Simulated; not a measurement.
# Run report: PaAgSe2, geometry relaxation (part 1 of 3)

System: PaAgSe2 (R-3m, 4 atoms in the cell).
Method: DFT PBE+U, scalar-relativistic, plane waves, PAW, Ueff = 4 eV on Pa f, spin-polarised.

The structure was built on a prototype by a generator; it need not be a known phase. It belongs to a series of runs on one base structure; here: volume 34.100 Å³/atom.

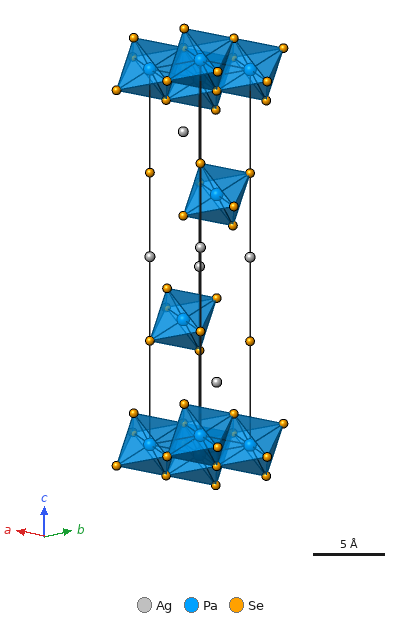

*The input geometry (polyhedral view of the cell 3 times as large as that of the calculation, set on its symmetry axes, seen at an oblique angle; polyhedra are completed across the faces of the cell).*

### Input
```yaml
crystal:
  lattice:
    - [2.0478042939, 1.1823003582, 9.3896191548]
    - [-2.0478042939, 1.1823003582, 9.3896191548]
    - [0.0, -2.3646007227, 9.389619154]
  atoms:
    - { symbol: Ag, position: [0.5, 0.5, 0.5] }
    - { symbol: Pa, position: [0.0, 0.0, 0.0], spin: 1.05 }
    - { symbol: Se, position: [0.2761014744, 0.2761014744, 0.2761014744] }
    - { symbol: Se, position: [0.7238985256, 0.7238985256, 0.7238985256] }
basis:
  ecutwfc: 420
  ecutrho_ratio: 4
kpoints:
  mp_grid: { grid: [6, 6, 6] }
hamiltonian:
  xc: pbe
  hubbard:
    sites:
      - { species: Pa, l: f, u_eff: 4.0, starting_ns: start.occupation_matrices }
    ns_hold: { iters: 6 }
scf:
  occupations: { method: gaussian, width: 0.05 }
  lower_state_search: "off"
output:
  forces: true
  stress: true
  eigenvalues: true
  populations: true
magnetization:
  spin_polarized: true
relax:
  f_tol: 0.04
  max_steps: 40
  cell: { stress_tol: 0.4, fix: [volume] }
```

Hardware: 4 threads of Arm Neoverse N1, 16 GiB of memory available, shared host.

Command:
```bash
dft run input.yaml --threads 4 --pin off --max-ram 6144MiB --backend cpu --events-out ev --progress --plain --runs-dir out
```

### Log
```
Warning: crystal.symmetry: narrowed to the stabiliser of the occupation matrices — unitary ops 12 → 6; lowered by the specified shell (site 1, l: f); largest admitted image defect 8.0e-12, smallest excluded 9.8e-5 — at a rounding scale rather than a splitting's, so precision (not physics) most likely lowered the group: (i) a fixed point transcribed at too few decimals — re-emit the block at full precision (to 7 decimals or more, rounded to nearest) from a symmetrised source (a converged report's `n_mat` / `n_mat_spinor`) (of a frozen-density pass: in the run whose state it reads); (ii) an ideal-frame block (an integer orbital projector, an idealised texture) on a cell whose axes stand turned off the Cartesian frame, by the skew part of `crystal.lattice` components quoted to fewer than ~8 significant digits (a pasted vc-relax cell, a converted CIF) or by a rigid turn of the whole cell — no re-emission of the block helps: idealise the lattice (type its vectors, and each `position_ang` with them, on the ideal axes at full precision, or, with the positions in fractional coordinates, give it by lengths and angles where the standard orientation, in which the cell is then laid, is the block's frame; more digits alone cure only the first) (of a frozen-density pass: in the run whose state it reads); (iii) or the lowering is deliberate and this small, and then it is physics — the group the occupation matrices admit
basis.fft_grid_basis auto: the FFT boxes are laid along the combinations [[1, 0, -1], [0, 1, -1], [0, 0, 1]] of the cell's own vectors, 4.096, 4.096 and 9.683 Å long. The dense box has 30×30×72 points. Along the cell's own vectors, as sized, it would have 72×72×72, 5.76 times as many. Of the 12 symmetry operations that the crystal satisfies within crystal.symmetry.tolerance (time reversal apart; of a slab, those that keep its plane) the dense box along the cell's own vectors carries 12, and the one as laid loses 8 of those. basis.fft_grid_basis: typed keeps the cell's own vectors: state it where this run's energies or levels are differenced outside the engine with another run's, or held beside a run that keeps those vectors.
Ag: projections on atomic orbitals take those of the free atom [Ar 3d10] 4s2 4p6 4d10 5s1, of charge +0.00 (hamiltonian.pseudopotentials.projection_atoms); the dataset's partial waves leave at most 1.2e-5 of an orbital's norm unspanned inside its sphere
Pa: projections on atomic orbitals take those of the free atom [Xe 4f14 5d10] 5f2 6s2 6p6 6d1 7s2, of charge +0.00 (hamiltonian.pseudopotentials.projection_atoms); the dataset's partial waves leave at most 6.5e-5 of an orbital's norm unspanned inside its sphere
Se: projections on atomic orbitals take those of the free atom [Ar] 3d10 4s2 4p4, of charge +0.00 (hamiltonian.pseudopotentials.projection_atoms); the dataset's partial waves leave at most 2.3e-6 of an orbital's norm unspanned inside its sphere
hamiltonian.hubbard.sites[].starting_ns: atoms 1 take their starting occupation matrices from start.occupation_matrices, whose run converged (SHA-256 )
band count auto-derived: 42, from the close of a first SCF at 40 (N_el = 64.0; filled up to band 32; 40 by the electrons, moments and atoms)
Engine: dft, aarch64-unknown-linux-gnu
Pseudopotentials: kind: paw
Pseudopotential: Ag, paw, valence charge 19, recommended cutoff 420 eV (normal), Ag.paw
Pseudopotential: Pa, paw, valence charge 13, recommended cutoff 420 eV (normal), Pa.paw
Pseudopotential: Se, paw, valence charge 16, recommended cutoff 420 eV (normal), Se.paw
Functional definition: PBE
  parameter kappa = 0.804
  parameter beta = 0.06672455060314922
  exchange = pbe_x(kappa = kappa, mu = beta*pi^2/3)
  correlation = pbe_c(beta = beta)
Crystal: 4 atoms, lattice volume = 136.400 Å³
Basis set: ecut = 420 eV, 2641 PW (Γ), FFT grids on a1−a3, a2−a3, a3, exchange–correlation on 60×60×144 points (8 copies of the dense FFT grid, shifted against one another)
Bands: 40, of which v1, the nominal top of the filled ones, is band 32 counted from 1 (31 counted from 0)
Symmetry: 6 space group operations
k-points: 40 of 216
Non-local potential: Ag, projectors of the file, l = 0: 3, l = 1: 2, l = 2: 2, l = 3: 1
Non-local potential: Pa, projectors of the file, l = 0: 3, l = 1: 2, l = 2: 2, l = 3: 3
Non-local potential: Se, projectors of the file, l = 0: 2, l = 1: 2, l = 2: 3, l = 3: 1
PAW form: soft (Blöchl's): semilocal exchange-correlation on the pseudo side does not see the compensation charge
PAW one-centre angular grid: Ag, 590 points (default); XC on 64 Gauss nodes
PAW one-centre angular grid: Pa, 590 points (default); XC on 64 Gauss nodes
PAW one-centre angular grid: Se, 590 points (default); XC on 64 Gauss nodes
Initial density: superposition of atomic densities (chi_scale 0.1, normalization cell, long waves kept (reshape's long-wave potential 0.14 eV rms))
Starting moments: Σ|m| = 1.05 μB on 1 of 4 sites
Initial wavefunctions: pseudopotential atomic-orbital guess
Functional: x = pbe(κ = 0.804, μ = 0.2195149727645171), c = pbe(β = 0.06672455060314922)
SCF iter   1: F=—  HF=-32179.301415 eV  |F-HF|=—  |Δ(HF+E_count)|=         —  Δρ=5.73e-2 (↑5.73e-2 ↓2.12e-2)  dr2=2.96e1  dr2_m=9.64e-1  M=1.997 μB ∫|m|=2.088 μB  β_m=1.00  ethr=3.10e-3  ⟨swp⟩=6.0  Hψ=10522  notcnv=0
preconditioner: auto → Kerker (q_TF=auto, 2.405 Å⁻¹)  [metal: Δε(μ)=0.000 eV  Ē_g=4.633 eV  σ=0.050 eV  W_gap=0.00  n_scr=36 (ndim 8)  ℏωp=16.8 eV  f_vac=0.105  D(μ)=10.12/eV (n_scr^D=118)]
spin=Collinear: Kerker preconditioning applied to the charge; magnetization (m = ρ↑ − ρ↓) channel mixes plain (no charge-response kernel on spin).
SCF iter   2: F=—  HF=-32177.725260 eV  |F-HF|=—  |Δ(HF+E_count)|=    1.58e0  Δρ=1.67e-2 (↑1.67e-2 ↓1.58e-2)  dr2=6.48e0  dr2_m=6.88e-2  M=1.480 μB ∫|m|=1.600 μB  β_m=0.30  ethr=3.10e-3  ⟨swp⟩=3.0  Hψ=5994  notcnv=0  defer=135
SCF iter   3: F=—  HF=-32177.374095 eV  |F-HF|=—  |Δ(HF+E_count)|=   3.51e-1  Δρ=1.26e-2 (↑1.26e-2 ↓1.04e-2)  dr2=2.42e0  dr2_m=5.89e-2  M=1.248 μB ∫|m|=1.410 μB  β_m=0.30  ethr=3.10e-3  ⟨swp⟩=2.5  Hψ=4393  notcnv=0  defer=153
SCF iter   4: F=—  HF=-32177.111725 eV  |F-HF|=—  |Δ(HF+E_count)|=   2.62e-1  Δρ=7.22e-3 (↑7.22e-3 ↓5.39e-3)  dr2=1.86e-1  dr2_m=3.31e-2  M=1.113 μB ∫|m|=1.291 μB  β_m=0.30  ethr=3.10e-3  ⟨swp⟩=2.6  Hψ=4725  notcnv=0  defer=174
SCF iter   5: F=—  HF=-32177.107336 eV  |F-HF|=—  |Δ(HF+E_count)|=   4.39e-3  Δρ=4.41e-3 (↑4.41e-3 ↓4.37e-3)  dr2=6.56e-2  dr2_m=1.52e-2  M=1.099 μB ∫|m|=1.284 μB  β_m=0.30  ethr=2.90e-4  ⟨swp⟩=3.1  Hψ=4495  notcnv=0  defer=166
SCF iter   6: F=—  HF=-32177.119279 eV  |F-HF|=—  |Δ(HF+E_count)|=   1.19e-2  Δρ=3.55e-3 (↑2.11e-3 ↓3.55e-3)  dr2=3.82e-2  dr2_m=6.48e-3  M=1.082 μB ∫|m|=1.279 μB  β_m=1.00  ethr=1.02e-4  ⟨swp⟩=3.1  Hψ=5333  notcnv=0  defer=166
SCF iter   7: F=—  HF=-32177.126688 eV  |F-HF|=—  |Δ(HF+E_count)|=   7.41e-3  Δρ=6.47e-4 (↑6.47e-4 ↓6.46e-4)  dr2=3.83e-3  dr2_m=1.32e-4  M=1.050 μB ∫|m|=1.234 μB  β_m=0.30  ethr=5.96e-5  ⟨swp⟩=2.3  Hψ=5491  notcnv=0  defer=154
Mixer restart at iter 7: flushing history
SCF iter   8: F=—  HF=-32177.129030 eV  |F-HF|=—  |Δ(HF+E_count)|=         —  Δρ=5.05e-4 (↑5.05e-4 ↓4.43e-4)  dr2=7.24e-4  dr2_m=9.44e-5  M=1.041 μB ∫|m|=1.225 μB  β_m=0.30  ethr=5.99e-6  ⟨swp⟩=2.1  Hψ=4471  notcnv=0  defer=154
Mixer restart at iter 8: flushing history
spin-set hold released at iteration 8 (site moments contracting): the magnetisation degrees of freedom join the quasi-Newton model from the next iteration; the mixer history was flushed
SCF iter   9: F=—  HF=-32177.130282 eV  |F-HF|=—  |Δ(HF+E_count)|=   1.25e-3  Δρ=3.74e-4 (↑3.74e-4 ↓3.45e-4)  dr2=5.08e-4  dr2_m=5.65e-5  M=1.040 μB ∫|m|=1.221 μB  β_m=0.65  ethr=1.13e-6  ⟨swp⟩=1.5  Hψ=3095  notcnv=0  defer=154
SCF iter  10: F=—  HF=-32177.131888 eV  |F-HF|=—  |Δ(HF+E_count)|=   1.61e-3  Δρ=1.06e-4 (↑1.06e-4 ↓1.04e-4)  dr2=1.07e-4  dr2_m=2.47e-6  M=1.037 μB ∫|m|=1.210 μB  β_m=0.72  ethr=7.93e-7  ⟨swp⟩=2.0  Hψ=4504  notcnv=0  defer=154
SCF iter  11: F=—  HF=-32177.131979 eV  |F-HF|=—  |Δ(HF+E_count)|=   9.12e-5  Δρ=5.88e-5 (↑5.76e-5 ↓5.88e-5)  dr2=5.52e-5  dr2_m=3.33e-7  M=1.036 μB ∫|m|=1.208 μB  β_m=0.86  ethr=1.66e-7  ⟨swp⟩=2.0  Hψ=4014  notcnv=0  defer=154
SCF iter  12: F=—  HF=-32177.132043 eV  |F-HF|=—  |Δ(HF+E_count)|=   6.37e-5  Δρ=2.14e-5 (↑2.14e-5 ↓1.98e-5)  dr2=1.04e-5  dr2_m=1.33e-7  M=1.035 μB ∫|m|=1.206 μB  β_m=0.93  ethr=8.63e-8  ⟨swp⟩=2.0  Hψ=4105  notcnv=0  defer=154
SCF iter  13: F=—  HF=-32177.132045 eV  |F-HF|=—  |Δ(HF+E_count)|=   1.78e-6  Δρ=9.44e-6 (↑9.44e-6 ↓8.29e-6)  dr2=2.18e-6  dr2_m=1.68e-8  M=1.035 μB ∫|m|=1.206 μB  β_m=0.85  ethr=1.62e-8  ⟨swp⟩=2.2  Hψ=4602  notcnv=0  defer=154
SCF iter  14: F=—  HF=-32177.132045 eV  |F-HF|=—  |Δ(HF+E_count)|=   3.39e-7  Δρ=6.15e-6 (↑5.75e-6 ↓6.15e-6)  dr2=4.02e-7  dr2_m=1.61e-9  M=1.035 μB ∫|m|=1.206 μB  β_m=0.83  ethr=3.41e-9  ⟨swp⟩=2.0  Hψ=5283  notcnv=0  defer=154
SCF iter  15: F=-32177.132044 eV  HF=-32177.132045 eV  |F-HF|=5.55e-8  |Δ(HF+E_count)|=   4.13e-8  Δρ=2.24e-6 (↑2.24e-6 ↓2.10e-6)  dr2=8.58e-8  dr2_m=1.17e-9  M=1.035 μB ∫|m|=1.206 μB  ethr=1.56e-10  ⟨swp⟩=10.3  Hψ=12789  notcnv=0
SCF 1, on 40 bands, converged in 15 iterations: F = -32177.132044 eV; the run's SCF on all bands comes behind
  greatest PAW one-centre occupation: 1.000 electrons in one spin orbital (limit 2), on the Ag atom at site 0 (counted from 0), in its partial waves of l = 0
Bands: 42, of which v1, the nominal top of the filled ones, is band 32 counted from 1 (31 counted from 0)
Initial density: handed on by an earlier stage of this run
Starting moments: Σ|m| = 1.05 μB on 1 of 4 sites; this step starts from the density that it was given
iter 1 solved again at ethr=1.71e-7 eV; its pass at ethr=3.10e-3 eV (dr2=1.10e-4 eV) is discarded
SCF iter   1: F=—  HF=-32177.132044 eV  |F-HF|=—  |Δ(HF+E_count)|=         —  Δρ=2.27e-6 (↑2.27e-6 ↓2.15e-6)  dr2=8.36e-8  dr2_m=1.17e-9  M=1.035 μB ∫|m|=1.206 μB  β_m=0.30  ethr=1.71e-7  ⟨swp⟩=3.4  Hψ=19660  notcnv=0
preconditioner: auto → Kerker (q_TF=auto, 2.405 Å⁻¹)  [metal: Δε(μ)=0.019 eV  Ē_g=6.489 eV  σ=0.050 eV  W_gap=0.21  n_scr=36 (ndim 8)  ℏωp=16.8 eV  f_vac=0.107  D(μ)=1.29/eV (n_scr^D=2)]
spin=Collinear: Kerker preconditioning applied to the charge; magnetization (m = ρ↑ − ρ↓) channel mixes plain (no charge-response kernel on spin).
SCF iter   2: F=-32177.132044 eV  HF=-32177.132045 eV  |F-HF|=3.45e-8  |Δ(HF+E_count)|=   1.14e-7  Δρ=1.76e-6 (↑1.76e-6 ↓1.47e-6)  dr2=5.90e-8  dr2_m=8.93e-10  M=1.035 μB ∫|m|=1.206 μB  ethr=1.31e-10  ⟨swp⟩=7.6  Hψ=14296  notcnv=0
SCF 2 converged in 2 iterations: F = -32177.132044 eV  dr2 = 5.90e-8
relax step   1: F+E_penalty+E_count = -32177.13204449 eV  Δ(F+E_penalty+E_count) = +0.000e0 eV  max|allowed force component| = 5.296e-1 eV/Å  Δτ_max = 0.0000 Å  P = +1.758 GPa  Ω = 136.400 Å³  fix = [volume]  reactions: volume +1.758 GPa  (17 SCF iters, dr2 threshold 1.00e-7 eV, accepted)
Initial wavefunctions: those handed on with the density
iter 1 solved again at ethr=1.31e-4 eV; its pass at ethr=3.10e-3 eV (dr2=8.38e-2 eV) is discarded
SCF iter   1: F=—  HF=-32177.186919 eV  |F-HF|=—  |Δ(HF+E_count)|=         —  Δρ=3.15e-3 (↑3.11e-3 ↓3.15e-3)  dr2=9.24e-2  dr2_m=3.30e-4  M=1.113 μB ∫|m|=1.255 μB  β_m=0.30  ethr=1.31e-4  ⟨swp⟩=1.0  Hψ=14388  notcnv=0
preconditioner: auto → Resta (q_TF=auto, 2.405 Å⁻¹)  ε∞=8.1  [insulator: Δε(μ)=0.089 eV  Ē_g=6.294 eV  σ=0.050 eV  W_gap=0.79  n_scr=36 (ndim 8)  ℏωp=16.8 eV  f_vac=0.077  D(μ)=0.55/eV (n_scr^D=2)  ε∞_Penn≈8.1]
spin=Collinear: Resta preconditioning applied to the charge; magnetization (m = ρ↑ − ρ↓) channel mixes plain (no charge-response kernel on spin).
SCF iter   2: F=—  HF=-32177.175212 eV  |F-HF|=—  |Δ(HF+E_count)|=   1.17e-2  Δρ=2.20e-3 (↑2.16e-3 ↓2.20e-3)  dr2=4.77e-2  dr2_m=1.72e-4  M=1.113 μB ∫|m|=1.260 μB  β_m=0.65  ethr=1.31e-4  ⟨swp⟩=2.0  Hψ=4092  notcnv=0
SCF iter   3: F=—  HF=-32177.163372 eV  |F-HF|=—  |Δ(HF+E_count)|=   1.18e-2  Δρ=3.94e-4 (↑3.94e-4 ↓3.80e-4)  dr2=2.71e-3  dr2_m=6.47e-6  M=1.110 μB ∫|m|=1.274 μB  β_m=0.82  ethr=7.46e-5  ⟨swp⟩=2.2  Hψ=5217  notcnv=0
SCF iter   4: F=—  HF=-32177.163023 eV  |F-HF|=—  |Δ(HF+E_count)|=   3.49e-4  Δρ=2.51e-4 (↑2.51e-4 ↓2.45e-4)  dr2=5.14e-4  dr2_m=1.60e-6  M=1.106 μB ∫|m|=1.275 μB  β_m=0.78  ethr=4.23e-6  ⟨swp⟩=2.1  Hψ=4714  notcnv=0
SCF iter   5: F=—  HF=-32177.162959 eV  |F-HF|=—  |Δ(HF+E_count)|=   6.44e-5  Δρ=7.01e-5 (↑7.01e-5 ↓6.72e-5)  dr2=3.45e-5  dr2_m=3.06e-7  M=1.106 μB ∫|m|=1.275 μB  β_m=0.89  ethr=8.03e-7  ⟨swp⟩=2.0  Hψ=5758  notcnv=0
SCF iter   6: F=—  HF=-32177.162989 eV  |F-HF|=—  |Δ(HF+E_count)|=   3.05e-5  Δρ=2.59e-5 (↑2.59e-5 ↓2.33e-5)  dr2=6.56e-6  dr2_m=2.55e-8  M=1.106 μB ∫|m|=1.274 μB  β_m=0.91  ethr=5.40e-8  ⟨swp⟩=2.0  Hψ=5410  notcnv=0
SCF iter   7: F=—  HF=-32177.162993 eV  |F-HF|=—  |Δ(HF+E_count)|=   3.80e-6  Δρ=1.26e-5 (↑1.22e-5 ↓1.26e-5)  dr2=1.41e-6  dr2_m=1.50e-9  M=1.106 μB ∫|m|=1.274 μB  β_m=0.91  ethr=1.03e-8  ⟨swp⟩=2.0  Hψ=5410  notcnv=0
Mixer restart at iter 7: flushing history
SCF iter   8: F=—  HF=-32177.163043 eV  |F-HF|=—  |Δ(HF+E_count)|=         —  Δρ=1.20e-5 (↑1.17e-5 ↓1.20e-5)  dr2=1.17e-6  dr2_m=2.82e-9  M=1.106 μB ∫|m|=1.274 μB  β_m=0.91  ethr=2.20e-9  ⟨swp⟩=1.1  Hψ=3200  notcnv=0
SCF iter   9: F=—  HF=-32177.164133 eV  |F-HF|=—  |Δ(HF+E_count)|=   1.09e-3  Δρ=1.33e-4 (↑1.33e-4 ↓6.53e-5)  dr2=9.76e-5  dr2_m=2.82e-6  M=1.106 μB ∫|m|=1.273 μB  β_m=0.96  ethr=1.83e-9  ⟨swp⟩=2.2  Hψ=5786  notcnv=0
SCF iter  10: F=—  HF=-32177.164209 eV  |F-HF|=—  |Δ(HF+E_count)|=   7.54e-5  Δρ=9.40e-5 (↑9.40e-5 ↓4.32e-5)  dr2=5.11e-5  dr2_m=2.45e-6  M=1.107 μB ∫|m|=1.273 μB  β_m=0.98  ethr=1.83e-9  ⟨swp⟩=3.0  Hψ=7122  notcnv=0
SCF iter  11: F=—  HF=-32177.164229 eV  |F-HF|=—  |Δ(HF+E_count)|=   2.08e-5  Δρ=6.82e-5 (↑6.82e-5 ↓1.65e-5)  dr2=5.08e-6  dr2_m=1.81e-6  M=1.106 μB ∫|m|=1.273 μB  β_m=0.99  ethr=1.83e-9  ⟨swp⟩=3.1  Hψ=6369  notcnv=0
SCF iter  12: F=—  HF=-32177.164271 eV  |F-HF|=—  |Δ(HF+E_count)|=   4.21e-5  Δρ=5.20e-5 (↑5.20e-5 ↓1.31e-5)  dr2=2.34e-6  dr2_m=9.77e-7  M=1.106 μB ∫|m|=1.273 μB  β_m=0.72  ethr=1.83e-9  ⟨swp⟩=2.8  Hψ=6535  notcnv=0
SCF iter  13: F=—  HF=-32177.164303 eV  |F-HF|=—  |Δ(HF+E_count)|=   3.20e-5  Δρ=2.73e-5 (↑2.73e-5 ↓7.49e-6)  dr2=8.11e-7  dr2_m=2.74e-7  M=1.106 μB ∫|m|=1.273 μB  β_m=0.85  ethr=1.83e-9  ⟨swp⟩=2.6  Hψ=5971  notcnv=0
iter 14 did not close the SCF: its close was put off until two iterations running show no level that it waits for move by more than its bar (scf_convergence_deferred on its scf_iter line)
SCF iter  14: F=-32177.164317 eV  HF=-32177.164317 eV  |F-HF|=5.16e-8  |Δ(HF+E_count)|=   1.33e-5  Δρ=6.27e-6 (↑6.27e-6 ↓4.35e-6)  dr2=2.44e-7  dr2_m=5.48e-9  M=1.106 μB ∫|m|=1.273 μB  β_m=0.93  ethr=6.25e-10  ⟨swp⟩=8.6  Hψ=15927  notcnv=0
iter 15 did not close the SCF: its close was put off until two iterations running show no level that it waits for move by more than its bar (scf_convergence_deferred on its scf_iter line)
SCF iter  15: F=-32177.164317 eV  HF=-32177.164317 eV  |F-HF|=6.77e-9  |Δ(HF+E_count)|=   9.08e-8  Δρ=2.00e-6 (↑2.00e-6 ↓1.72e-6)  dr2=2.86e-8  dr2_m=3.67e-10  M=1.106 μB ∫|m|=1.273 μB  β_m=0.94  ethr=3.82e-10  ⟨swp⟩=2.8  Hψ=11327  notcnv=0
SCF iter  16: F=-32177.164317 eV  HF=-32177.164317 eV  |F-HF|=2.06e-9  |Δ(HF+E_count)|=   5.46e-9  Δρ=1.07e-6 (↑1.07e-6 ↓9.90e-7)  dr2=8.43e-9  dr2_m=4.69e-11  M=1.106 μB ∫|m|=1.273 μB  ethr=4.47e-11  ⟨swp⟩=2.0  Hψ=9413  notcnv=0
SCF 3 converged in 16 iterations: F = -32177.164317 eV  dr2 = 8.43e-9
relax step   2: F+E_penalty+E_count = -32177.16431681 eV  Δ(F+E_penalty+E_count) = -3.227e-2 eV  max|allowed force component| = 2.528e-1 eV/Å  Δτ_max = 0.1255 Å  P = -1.268 GPa  Ω = 136.400 Å³  energy of the carried Pulay correction = +6.444e-18 eV  fix = [volume]  reactions: volume -1.268 GPa  (16 SCF iters, dr2 threshold 4.00e-7 eV, accepted)
Basis set: ecut = 420 eV, 2605 PW (Γ), FFT grids on a1−a3, a2−a3, a3, exchange–correlation on 60×60×144 points (8 copies of the dense FFT grid, shifted against one another)
iter 1 solved again at ethr=2.06e-5 eV; its pass at ethr=3.10e-3 eV (dr2=1.32e-2 eV) is discarded
```

Timing: the PBE+U fixed-volume relaxation behind this (4 atoms in its input) took 94 s on 4 threads of Arm Neoverse N1. The machine was shared, and the program was a development build.
